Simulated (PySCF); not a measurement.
## Geometry relaxation, with input and output: ZrH₄Br₄O₂ (part 1 of 2)

- system: ZrH₄Br₄O₂ (cis-Zr(H2O)2Br4), SMILES [OH2]->[Zr](<-[OH2])([Br])([Br])([Br])[Br]
- method: PBE0-D3(BJ)/def2-SVP geometry optimisation, gas phase (PySCF 2.14.0)

The run did not end well. It belongs to a series of runs on one base structure; here: cis, H2O.

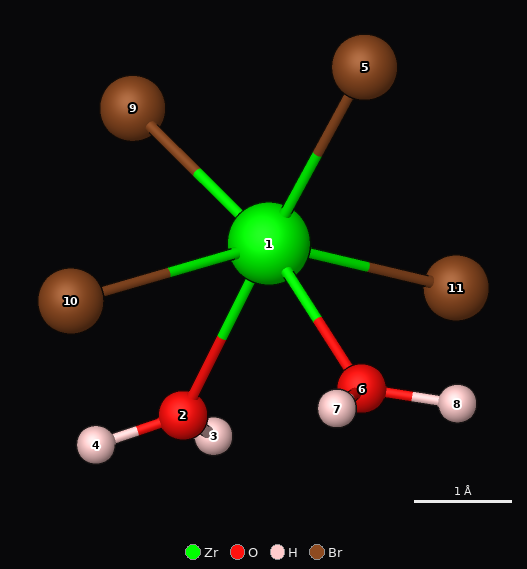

**Figure 1.** The input geometry (ball-and-stick view, seen at a tilt; atoms are numbered from 1 in the order of the input). Sticks mark near contacts.

## Input file
```
{"job": {"xc": "PBE0", "basis": "def2-SVP", "d3": "d3bj", "grid": 1, "maxiter": 40, "shake": 0.03, "kind": "geom"}, "charge": 0, "multiplicity": 1}
Zr    -0.520640    -0.078400    -0.567910
O     -0.490560    -0.031740     1.728770
H     -0.729530    -0.821010     2.236340
H     -0.656980     0.766400     2.240290
Br    -0.324620     0.005630    -3.118580
O      1.722340     0.039350    -0.486270
H      2.281330     0.811470    -0.708790
H      2.303590    -0.742810    -0.742350
Br    -3.092760    -0.017520    -0.247300
Br    -0.221770     2.494580    -0.125520
Br    -0.172330    -2.511450    -0.177800
```

The first line tells a small driver script what to run in PySCF; the rest is the geometry in Å.

Run on 1 CPU thread, shared host.

Command:
```bash
OMP_NUM_THREADS=1 python <driver script> task.json out
```

## Output
```
step   0  E = -10494.17414423  max force = 0.045041
step   1  E = -10494.17925343  max force = 0.024038
step   2  E = -10494.17993494  max force = 0.020335
step   3  E = -10494.18244249  max force = 0.006466
step   4  E = -10494.18287215  max force = 0.004359
step   5  E = -10494.18314445  max force = 0.002300
step   6  E = -10494.18324495  max force = 0.001719
step   7  E = -10494.18317046  max force = 0.004248
step   8  E = -10494.18338197  max force = 0.001350
step   9  E = -10494.18347433  max force = 0.001098
step  10  E = -10494.18346060  max force = 0.002780
step  11  E = -10494.18343449  max force = 0.003424
step  12  E = -10494.18352076  max force = 0.002065
step  13  E = -10494.18360036  max force = 0.001349
step  14  E = -10494.18362196  max force = 0.001056
step  15  E = -10494.18363120  max force = 0.000858
step  16  E = -10494.18363289  max force = 0.000699
step  17  E = -10494.18363241  max force = 0.000643
step  18  E = -10494.18363192  max force = 0.000626
step  19  E = -10494.18363165  max force = 0.000621
step  20  E = -10494.18363151  max force = 0.000616
step  21  E = -10494.18363142  max force = 0.000616
step  22  E = -10494.18363132  max force = 0.000613
step  23  E = -10494.18363123  max force = 0.000612
step  24  E = -10494.18363113  max force = 0.000609
step  25  E = -10494.18363103  max force = 0.000609
step  26  E = -10494.18363093  max force = 0.000605
step  27  E = -10494.18363083  max force = 0.000605
step  28  E = -10494.18363073  max force = 0.000602
step  29  E = -10494.18363063  max force = 0.000602
step  30  E = -10494.18363052  max force = 0.000599
step  31  E = -10494.18363042  max force = 0.000598
step  32  E = -10494.18363030  max force = 0.000595
step  33  E = -10494.18363020  max force = 0.000595
step  34  E = -10494.18363009  max force = 0.000592
step  35  E = -10494.18362998  max force = 0.000592
step  36  E = -10494.18362987  max force = 0.000589
step  37  E = -10494.18362976  max force = 0.000589
step  38  E = -10494.18362964  max force = 0.000585
step  39  E = -10494.18362953  max force = 0.000585
step  40  E = -10494.18362942  max force = 0.000582
optimisation not converged
```

## Trajectory as extended XYZ (Å, eV, eV/Å), 41 frames, from step=0 to step=40
```
11
Properties=species:S:1:pos:R:3:forces:R:3 step=0 energy=-285561.02360
Zr   -0.5206   -0.0784   -0.5679   -1.5653   1.4203  -0.6853
O    -0.4906   -0.0317    1.7288    0.3901  -0.4019   0.0085
H    -0.7295   -0.8210    2.2363   -0.0428   0.1515  -0.0089
H    -0.6570    0.7664    2.2403   -0.1289   0.1807   0.0543
Br   -0.3246    0.0056   -3.1186   -0.0658  -0.0520   0.5447
O     1.7223    0.0394   -0.4863    2.3161  -1.1178  -0.5540
H     2.2813    0.8115   -0.7088   -0.7114  -0.0730   0.2078
H     2.3036   -0.7428   -0.7423   -1.2916   1.0873   0.5243
Br   -3.0928   -0.0175   -0.2473    0.7004  -0.0693  -0.2358
Br   -0.2218    2.4946   -0.1255    0.1468  -0.4592  -0.0130
Br   -0.1723   -2.5114   -0.1778    0.2523  -0.6664   0.1572
11
Properties=species:S:1:pos:R:3:forces:R:3 step=1 energy=-285561.16263
Zr   -0.5608   -0.0738   -0.5995   -1.2361   0.9618  -0.5353
O    -0.4118   -0.0290    1.6953    0.1425  -0.2256   0.0781
H    -0.6240   -0.8063    2.2292   -0.0440   0.0438   0.0093
H    -0.5519    0.7779    2.2064   -0.0722   0.0764  -0.0253
Br   -0.4186    0.0060   -3.1316    0.0930  -0.0349   0.3744
O     1.6875    0.0468   -0.4063    1.2104  -0.5902  -0.2661
H     2.2388    0.8226   -0.6001   -0.4204   0.0905   0.0835
H     2.2347   -0.7312   -0.6412   -0.4668   0.2817   0.1936
Br   -3.1127   -0.0338   -0.3670    0.5563  -0.0281  -0.0124
Br   -0.1900    2.4681   -0.1406    0.0246  -0.2118  -0.0186
Br   -0.1932   -2.5326   -0.2138    0.2126  -0.3637   0.1189
11
Properties=species:S:1:pos:R:3:forces:R:3 step=2 energy=-285561.18117
Zr   -0.5823   -0.0103   -0.6019    0.2146   0.0971   0.2076
O    -0.4502   -0.0525    1.7067    0.1545   0.3154   0.1647
H    -0.6614   -0.8304    2.2374   -0.0197  -0.0655  -0.0407
H    -0.6137    0.7509    2.2228   -0.0388  -0.0940  -0.0794
Br   -0.3825    0.0853   -3.0647    0.0705  -0.0648  -0.4547
O     1.7248   -0.0203   -0.4395   -0.7014   1.0206   0.5008
H     2.2594    0.7517   -0.6439    0.1479   0.1938  -0.1216
H     2.1781   -0.8135   -0.6778    0.6337  -1.0457  -0.3173
Br   -3.0315    0.0315   -0.3721   -0.6571  -0.1357   0.0286
Br   -0.2939    2.5124   -0.1971    0.2676  -0.0977   0.1433
Br   -0.0487   -2.4905   -0.1389   -0.0717  -0.1236  -0.0315
11
Properties=species:S:1:pos:R:3:forces:R:3 step=3 energy=-285561.24941
Zr   -0.5912   -0.0242   -0.6029    0.0853   0.0091   0.0903
O    -0.4466   -0.0348    1.7076    0.1415   0.0714   0.0615
H    -0.6643   -0.8107    2.2395   -0.0238  -0.0178  -0.0167
H    -0.6035    0.7732    2.2155   -0.0412  -0.0378  -0.0370
Br   -0.3874    0.0560   -3.0803    0.0543  -0.0291  -0.2390
O     1.7188    0.0050   -0.4330   -0.1206   0.0742   0.1778
H     2.2390    0.7916   -0.6374    0.0148   0.0436  -0.0668
H     2.2045   -0.7913   -0.6731    0.1283  -0.1365  -0.0611
Br   -3.0622   -0.0044   -0.3800   -0.3325  -0.0601   0.0242
Br   -0.2067    2.4764   -0.1542    0.1067   0.0123   0.0680
Br   -0.1024   -2.5223   -0.1708   -0.0128   0.0708  -0.0012
11
Properties=species:S:1:pos:R:3:forces:R:3 step=4 energy=-285561.26110
Zr   -0.6089   -0.0186   -0.6137   -0.2242   0.1377  -0.1474
O    -0.4093   -0.0308    1.6938    0.0563  -0.0008  -0.0296
H    -0.6275   -0.8137    2.2161   -0.0249   0.0113   0.0040
H    -0.5623    0.7732    2.2069   -0.0548   0.0099   0.0128
Br   -0.4052    0.0448   -3.1189    0.0569  -0.0192   0.1378
O     1.6997   -0.0023   -0.3994    0.0992  -0.0554  -0.0008
H     2.2142    0.7902   -0.6030   -0.0373   0.0187  -0.0325
H     2.2129   -0.7919   -0.6237   -0.0627   0.0469   0.0002
Br   -3.1199   -0.0162   -0.4095    0.1896  -0.0295   0.0413
Br   -0.1744    2.4807   -0.1452    0.0247  -0.0789   0.0188
Br   -0.1212   -2.5008   -0.1726   -0.0227  -0.0407  -0.0047
11
Properties=species:S:1:pos:R:3:forces:R:3 step=5 energy=-285561.26851
Zr   -0.6061   -0.0196   -0.6044   -0.0189   0.0195  -0.0638
O    -0.4360   -0.0217    1.7057    0.0986  -0.0571  -0.0307
H    -0.6731   -0.8033    2.2215   -0.0301   0.0131   0.0202
H    -0.6054    0.7841    2.2113   -0.0415  -0.0087   0.0006
Br   -0.3671    0.0362   -3.0994   -0.0026   0.0072   0.0189
O     1.7095    0.0036   -0.4244   -0.0603  -0.0138   0.1183
H     2.2072    0.8017   -0.6447   -0.0097   0.0161  -0.0379
H     2.2167   -0.7814   -0.6620    0.0693  -0.0897  -0.0618
Br   -3.1038   -0.0312   -0.3828    0.0335   0.0071   0.0035
Br   -0.1101    2.4562   -0.1101   -0.0365   0.0742   0.0142
Br   -0.1338   -2.5100   -0.1799   -0.0017   0.0322   0.0186
11
Properties=species:S:1:pos:R:3:forces:R:3 step=6 energy=-285561.27124
Zr   -0.6021   -0.0125   -0.6067   -0.0065   0.0348   0.0097
O    -0.4293   -0.0204    1.7020    0.0884  -0.0686   0.0100
H    -0.6700   -0.8027    2.2153   -0.0259   0.0015   0.0123
H    -0.6082    0.7833    2.2077   -0.0399   0.0017  -0.0095
Br   -0.3611    0.0412   -3.0983    0.0081   0.0196  -0.0193
O     1.7137   -0.0073   -0.4233   -0.0134  -0.0448   0.0847
H     2.2149    0.7876   -0.6487    0.0028  -0.0154  -0.0367
H     2.2098   -0.7993   -0.6718    0.0005   0.0394  -0.0255
Br   -3.0953   -0.0187   -0.3866   -0.0252  -0.0096   0.0043
Br   -0.1411    2.4671   -0.0821    0.0256   0.0243  -0.0392
Br   -0.1334   -2.5038   -0.1765   -0.0145   0.0172   0.0091
11
Properties=species:S:1:pos:R:3:forces:R:3 step=7 energy=-285561.26922
Zr   -0.6010    0.0073   -0.6013    0.0705   0.0921   0.0264
O    -0.4239   -0.0449    1.7070    0.0740   0.1012   0.0343
H    -0.6801   -0.8340    2.2028   -0.0132  -0.0010  -0.0243
H    -0.6200    0.7492    2.2217   -0.0329   0.0014   0.0062
Br   -0.3517    0.0741   -3.0890    0.0023  -0.0190  -0.0591
O     1.7143   -0.0150   -0.4163    0.1045  -0.1554   0.0239
H     2.2185    0.7731   -0.6614   -0.0018  -0.0437  -0.0377
H     2.1919   -0.8175   -0.6833   -0.0952   0.2184   0.0401
Br   -3.0895    0.0034   -0.3791   -0.0796  -0.0002   0.0097
Br   -0.1230    2.4998   -0.1238   -0.0119  -0.1314   0.0454
Br   -0.1373   -2.4812   -0.1465   -0.0167  -0.0623  -0.0649
11
Properties=species:S:1:pos:R:3:forces:R:3 step=8 energy=-285561.27497
Zr   -0.6007    0.0058   -0.6020    0.0148   0.0260   0.0008
O    -0.4187   -0.0345    1.7079    0.0694   0.0126   0.0066
H    -0.6820   -0.8238    2.1996   -0.0189   0.0057   0.0011
H    -0.6206    0.7609    2.2188   -0.0337  -0.0084  -0.0021
Br   -0.3502    0.0715   -3.0938   -0.0012   0.0056  -0.0039
O     1.7157   -0.0189   -0.4152    0.0193  -0.0361   0.0589
H     2.2156    0.7708   -0.6625    0.0029  -0.0176  -0.0311
H     2.1961   -0.8144   -0.6853   -0.0222   0.0575  -0.0094
Br   -3.0944    0.0024   -0.3776   -0.0139   0.0039   0.0044
Br   -0.1158    2.4836   -0.0896    0.0052  -0.0360   0.0049
Br   -0.1469   -2.4888   -0.1694   -0.0217  -0.0133  -0.0300
11
Properties=species:S:1:pos:R:3:forces:R:3 step=9 energy=-285561.27749
Zr   -0.5971    0.0167   -0.5985   -0.0064  -0.0107   0.0024
O    -0.4068   -0.0364    1.7126    0.0484  -0.0404   0.0019
H    -0.6938   -0.8287    2.1862   -0.0181   0.0053   0.0124
H    -0.6309    0.7543    2.2217   -0.0274  -0.0068  -0.0069
Br   -0.3403    0.0956   -3.0906   -0.0046   0.0236   0.0103
O     1.7206   -0.0304   -0.4085   -0.0146   0.0140   0.0565
H     2.2170    0.7560   -0.6732    0.0029  -0.0127  -0.0212
H     2.1842   -0.8252   -0.7042    0.0138  -0.0123  -0.0276
Br   -3.0923    0.0217   -0.3686    0.0060   0.0182   0.0007
Br   -0.0897    2.4781   -0.0506    0.0169   0.0156  -0.0116
Br   -0.1726   -2.4872   -0.1953   -0.0169   0.0063  -0.0167
11
Properties=species:S:1:pos:R:3:forces:R:3 step=10 energy=-285561.27711
Zr   -0.5865    0.0474   -0.5865   -0.0415  -0.0667  -0.0021
O    -0.3831   -0.0549    1.7276   -0.0189  -0.1127  -0.0084
H    -0.7289   -0.8515    2.1533   -0.0080  -0.0066   0.0277
H    -0.6549    0.7238    2.2327   -0.0037   0.0006  -0.0178
Br   -0.3177    0.1751   -3.0771   -0.0103   0.0505   0.0363
O     1.7336   -0.0629   -0.3955   -0.0708   0.0946   0.0312
H     2.2224    0.7149   -0.6980    0.0031   0.0102   0.0052
H     2.1498   -0.8548   -0.7555    0.0678  -0.1430  -0.0607
Br   -3.0834    0.0867   -0.3401    0.0404   0.0549  -0.0066
Br   -0.0145    2.4696    0.0343    0.0323   0.0667  -0.0269
Br   -0.2387   -2.4790   -0.2643    0.0097   0.0514   0.0222
11
Properties=species:S:1:pos:R:3:forces:R:3 step=11 energy=-285561.27640
Zr   -0.5808    0.0653   -0.5793   -0.0601  -0.1206  -0.0096
O    -0.3795   -0.0766    1.7358   -0.0553  -0.1080   0.0095
H    -0.7495   -0.8702    2.1473    0.0036  -0.0149   0.0014
H    -0.6660    0.6991    2.2379    0.0173   0.0120  -0.0194
Br   -0.3091    0.2326   -3.0667   -0.0125   0.0488   0.0354
O     1.7396   -0.0850   -0.3960   -0.0585   0.1118   0.0030
H     2.2251    0.6905   -0.7100    0.0012   0.0266   0.0250
H     2.1378   -0.8724   -0.7847    0.0557  -0.1761  -0.0609
Br   -3.0768    0.1405   -0.3212    0.0512   0.0710  -0.0127
Br    0.0338    2.4624    0.0733    0.0314   0.0977  -0.0125
Br   -0.2765   -2.4715   -0.3056    0.0260   0.0516   0.0406
11
Properties=species:S:1:pos:R:3:forces:R:3 step=12 energy=-285561.27875
Zr   -0.5795    0.0673   -0.5776   -0.0480  -0.1062  -0.0041
O    -0.3838   -0.0822    1.7375   -0.0479  -0.0752   0.0134
H    -0.7545   -0.8759    2.1485    0.0059  -0.0122  -0.0091
H    -0.6707    0.6933    2.2398    0.0179   0.0103  -0.0157
Br   -0.3064    0.2388   -3.0640   -0.0170   0.0394   0.0253
O     1.7410   -0.0869   -0.3997   -0.0204   0.0615  -0.0244
H     2.2270    0.6882   -0.7146   -0.0010   0.0146   0.0249
H     2.1376   -0.8765   -0.7899    0.0188  -0.1005  -0.0259
Br   -3.0743    0.1487   -0.3178    0.0405   0.0670  -0.0167
Br    0.0344    2.4678    0.0670    0.0332   0.0675   0.0071
Br   -0.2727   -2.4681   -0.2985    0.0180   0.0339   0.0253
11
Properties=species:S:1:pos:R:3:forces:R:3 step=13 energy=-285561.28091
Zr   -0.5774    0.0718   -0.5744   -0.0157  -0.0694   0.0087
O    -0.3901   -0.0959    1.7394   -0.0358  -0.0216   0.0123
H    -0.7651   -0.8889    2.1475    0.0042  -0.0102  -0.0164
H    -0.6748    0.6802    2.2422    0.0180   0.0028  -0.0061
Br   -0.3068    0.2571   -3.0587   -0.0166   0.0244   0.0067
O     1.7430   -0.0935   -0.4058    0.0117   0.0092  -0.0503
H     2.2300    0.6818   -0.7197   -0.0014  -0.0013   0.0238
H     2.1355   -0.8850   -0.8004   -0.0145  -0.0201   0.0077
Br   -3.0688    0.1777   -0.3141    0.0159   0.0608  -0.0161
Br    0.0486    2.4726    0.0689    0.0260   0.0144   0.0270
Br   -0.2761   -2.4634   -0.2942    0.0083   0.0110   0.0025
11
Properties=species:S:1:pos:R:3:forces:R:3 step=14 energy=-285561.28150
Zr   -0.5743    0.0783   -0.5705    0.0031  -0.0488   0.0150
O    -0.3976   -0.1138    1.7417   -0.0251   0.0145   0.0101
H    -0.7814   -0.9044    2.1460    0.0005  -0.0079  -0.0211
H    -0.6766    0.6642    2.2451    0.0180  -0.0038   0.0034
Br   -0.3084    0.2865   -3.0521   -0.0131   0.0122  -0.0076
O     1.7452   -0.1062   -0.4145    0.0214  -0.0089  -0.0543
H     2.2341    0.6699   -0.7236    0.0006  -0.0054   0.0240
H     2.1335   -0.8969   -0.8161   -0.0284   0.0092   0.0177
Br   -3.0616    0.2276   -0.3092    0.0030   0.0493  -0.0136
Br    0.0776    2.4694    0.0880    0.0171  -0.0109   0.0340
Br   -0.2923   -2.4600   -0.3040    0.0029   0.0004  -0.0079
11
Properties=species:S:1:pos:R:3:forces:R:3 step=15 energy=-285561.28175
Zr   -0.5724    0.0804   -0.5686    0.0094  -0.0247   0.0151
O    -0.4005   -0.1194    1.7427   -0.0173   0.0170  -0.0045
H    -0.7902   -0.9101    2.1408   -0.0039  -0.0059  -0.0068
H    -0.6760    0.6587    2.2478    0.0133  -0.0099   0.0075
Br   -0.3098    0.2961   -3.0500   -0.0087   0.0098  -0.0070
O     1.7462   -0.1115   -0.4180    0.0063  -0.0068  -0.0441
H     2.2374    0.6642   -0.7242    0.0040  -0.0104   0.0203
H     2.1287   -0.9029   -0.8236   -0.0154   0.0108   0.0124
Br   -3.0577    0.2517   -0.3094   -0.0009   0.0384  -0.0086
Br    0.0904    2.4661    0.1009    0.0144  -0.0156   0.0246
Br   -0.2981   -2.4589   -0.3076   -0.0013  -0.0026  -0.0087
11
Properties=species:S:1:pos:R:3:forces:R:3 step=16 energy=-285561.28180
Zr   -0.5718    0.0810   -0.5683    0.0076  -0.0234   0.0125
O    -0.4018   -0.1210    1.7428   -0.0179   0.0062  -0.0055
H    -0.7937   -0.9112    2.1398   -0.0038  -0.0059  -0.0047
H    -0.6751    0.6571    2.2489    0.0124  -0.0065   0.0074
Br   -0.3112    0.2995   -3.0497   -0.0059   0.0109  -0.0038
O     1.7464   -0.1141   -0.4196   -0.0007   0.0021  -0.0359
H     2.2386    0.6616   -0.7239    0.0053  -0.0047   0.0203
H     2.1284   -0.9047   -0.8261   -0.0089  -0.0057   0.0046
Br   -3.0564    0.2628   -0.3103    0.0011   0.0330  -0.0058
Br    0.0968    2.4628    0.1086    0.0132  -0.0084   0.0161
Br   -0.3022   -2.4593   -0.3114   -0.0024   0.0022  -0.0053
11
Properties=species:S:1:pos:R:3:forces:R:3 step=17 energy=-285561.28179
Zr   -0.5714    0.0814   -0.5680    0.0064  -0.0208   0.0112
O    -0.4026   -0.1218    1.7430   -0.0182   0.0020  -0.0057
H    -0.7959   -0.9119    2.1389   -0.0035  -0.0053  -0.0033
H    -0.6749    0.6562    2.2499    0.0119  -0.0059   0.0066
Br   -0.3115    0.3011   -3.0495   -0.0049   0.0111  -0.0023
O     1.7466   -0.1153   -0.4205   -0.0033   0.0041  -0.0331
H     2.2396    0.6603   -0.7239    0.0051  -0.0043   0.0202
H     2.1278   -0.9058   -0.8277   -0.0059  -0.0096   0.0023
Br   -3.0557    0.2684   -0.3106    0.0022   0.0302  -0.0046
Br    0.1000    2.4613    0.1120    0.0126  -0.0051   0.0129
Br   -0.3039   -2.4593   -0.3127   -0.0026   0.0035  -0.0041
11
Properties=species:S:1:pos:R:3:forces:R:3 step=18 energy=-285561.28177
Zr   -0.5711    0.0816   -0.5678    0.0060  -0.0193   0.0106
O    -0.4031   -0.1223    1.7432   -0.0181   0.0004  -0.0054
H    -0.7971   -0.9123    2.1386   -0.0032  -0.0052  -0.0030
H    -0.6749    0.6556    2.2504    0.0118  -0.0053   0.0062
Br   -0.3116    0.3020   -3.0494   -0.0046   0.0111  -0.0017
O     1.7467   -0.1159   -0.4211   -0.0035   0.0039  -0.0322
H     2.2401    0.6596   -0.7240    0.0050  -0.0038   0.0201
H     2.1276   -0.9064   -0.8286   -0.0054  -0.0103   0.0019
Br   -3.0553    0.2712   -0.3106    0.0025   0.0287  -0.0042
Br    0.1016    2.4608    0.1134    0.0123  -0.0041   0.0116
Br   -0.3048   -2.4593   -0.3133   -0.0028   0.0038  -0.0038
11
Properties=species:S:1:pos:R:3:forces:R:3 step=19 energy=-285561.28177
Zr   -0.5710    0.0818   -0.5677    0.0059  -0.0187   0.0103
O    -0.4034   -0.1226    1.7432   -0.0183  -0.0002  -0.0052
H    -0.7977   -0.9125    2.1384   -0.0030  -0.0049  -0.0030
H    -0.6749    0.6553    2.2507    0.0118  -0.0052   0.0059
Br   -0.3117    0.3025   -3.0493   -0.0044   0.0110  -0.0015
O     1.7468   -0.1163   -0.4214   -0.0035   0.0037  -0.0319
H     2.2404    0.6592   -0.7240    0.0049  -0.0037   0.0201
H     2.1275   -0.9067   -0.8290   -0.0052  -0.0102   0.0018
Br   -3.0550    0.2726   -0.3106    0.0026   0.0281  -0.0040
Br    0.1024    2.4605    0.1142    0.0121  -0.0037   0.0111
Br   -0.3053   -2.4592   -0.3136   -0.0029   0.0039  -0.0037
11
Properties=species:S:1:pos:R:3:forces:R:3 step=20 energy=-285561.28176
Zr   -0.5709    0.0818   -0.5677    0.0057  -0.0185   0.0100
O    -0.4036   -0.1227    1.7433   -0.0182  -0.0006  -0.0052
H    -0.7980   -0.9126    2.1383   -0.0029  -0.0049  -0.0029
H    -0.6749    0.6551    2.2508    0.0117  -0.0049   0.0059
Br   -0.3117    0.3027   -3.0493   -0.0044   0.0110  -0.0013
O     1.7468   -0.1164   -0.4215   -0.0036   0.0035  -0.0317
H     2.2405    0.6590   -0.7241    0.0050  -0.0035   0.0201
H     2.1274   -0.9069   -0.8293   -0.0051  -0.0104   0.0018
Br   -3.0549    0.2733   -0.3106    0.0027   0.0276  -0.0040
Br    0.1029    2.4604    0.1145    0.0121  -0.0034   0.0109
Br   -0.3055   -2.4592   -0.3137   -0.0030   0.0040  -0.0037
```

Run time: the PBE0-D3(BJ)/def2-SVP geometry optimisation behind this (11 atoms in its input) lasted 35 min of wall time on one thread of Arm Neoverse V1, with a peak memory of 1.5 GiB. The machine was shared, so the time is rough.
